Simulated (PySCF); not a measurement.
**C₃H₈FNSi (SMILES C=C(CF)[SiH2]N): density, localisation and related maps**

| atom | x (Å) | y (Å) | z (Å) |
| --- | --- | --- | --- |
| C | -0.7119 | 1.5064 | -0.0908 |
| C | -0.5960 | 0.1872 | -0.0792 |
| C | -1.8030 | -0.6676 | -0.3103 |
| F | -1.7313 | -1.8477 | 0.3966 |
| Si | 1.0271 | -0.7588 | 0.1571 |
| N | 2.2743 | 0.4317 | 0.1806 |
| H | -1.6605 | 2.0047 | -0.2352 |
| H | 0.1457 | 2.1457 | 0.0242 |
| H | -1.8668 | -0.9540 | -1.3682 |
| H | -2.7344 | -0.1761 | -0.0077 |
| H | 1.3070 | -1.5769 | -1.0246 |
| H | 0.9120 | -1.5935 | 1.3603 |
| H | 2.2106 | 1.1883 | 0.8426 |
| H | 3.2266 | 0.1100 | 0.1324 |

Geometry: GFN2-xTB.

Theory: PBE0/pcSseg-1, SCF density, gas phase, non-relativistic (PySCF 2.14.0).

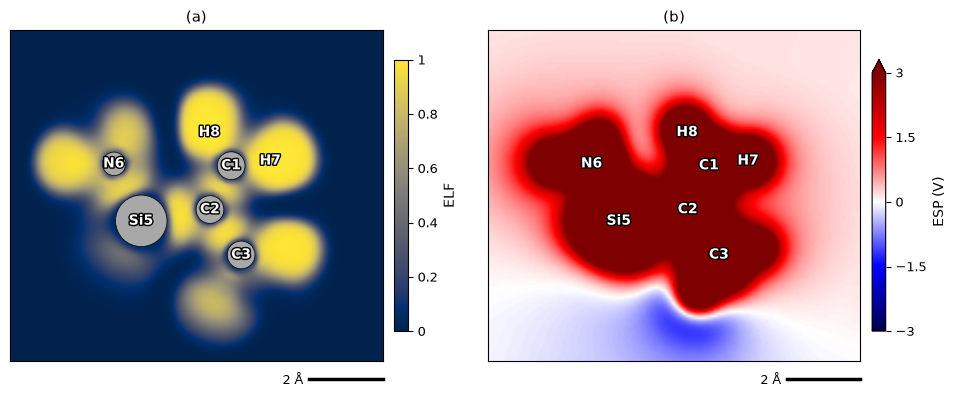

Figure 1. (a) electron localisation function; (b) electrostatic potential on the plane of atoms C1, C2 and Si5. Grey discs cover the atomic cores in the ELF map.

> Interpret the plot.

Atoms in the plane: C, Si, N and H. C–C (1.32 Å): the ELF peaks at about 0.90 between the atoms; a short, multiple covalent bond. Si–N (1.72 Å): the ELF peaks at about 0.90 between the atoms, as expected for a polar covalent bond. C–Si (1.89 Å): the ELF peaks at about 0.95 between the atoms, as expected for a shared electron pair. C–C (1.50 Å): the ELF peaks at about 0.95 between the atoms; a shared electron pair. C–H (1.08 Å): the ELF climbs to about 1 towards the hydrogen, as it does in any bond to H: a covalent bond by its length. The ELF also peaks beside F4, away from the bonds: lone-pair regions. In this plane, outside the dense part of the molecule, the potential is most negative (−1.2 V) near F4, which lies off the plane.

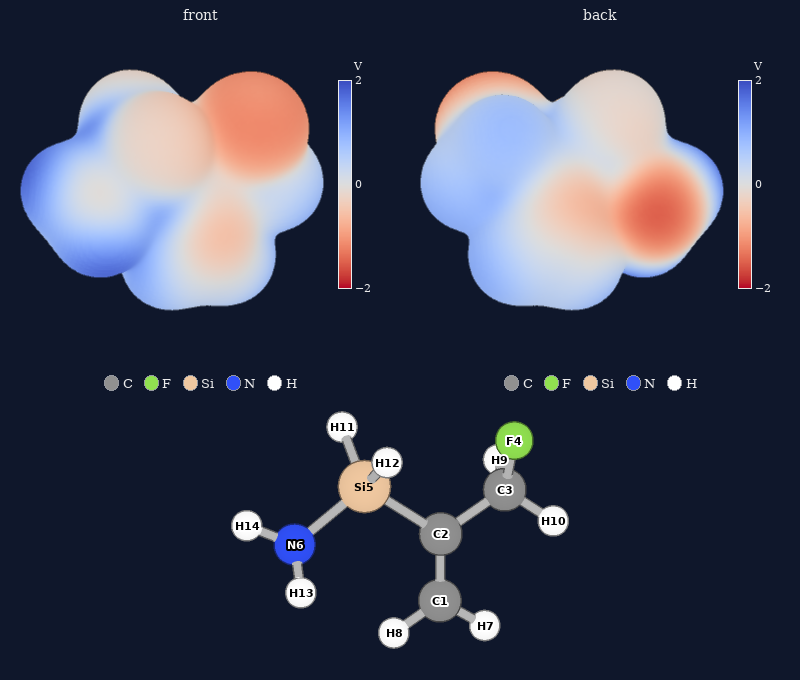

Figure 2. The electrostatic potential painted on the density surface at 0.002 e/bohr³, seen from the front and from behind; the colour scale runs from red (negative) to blue (positive). The bare structure is drawn below in the same view.

> Describe the electrostatic potential map.

The most negative region (about −1.4 V) lies over N6, the most positive (about +1.6 V) over H13 and H14. N6 is a likely acceptor of a hydrogen bond.

Timing: the PBE0/pcSseg-1 NMR shielding run behind this (14 atoms in its input) took 22 s (wall time) on one thread of Arm Neoverse V1, with a peak memory of 0.71 GiB. The host was shared, so the time is rough.
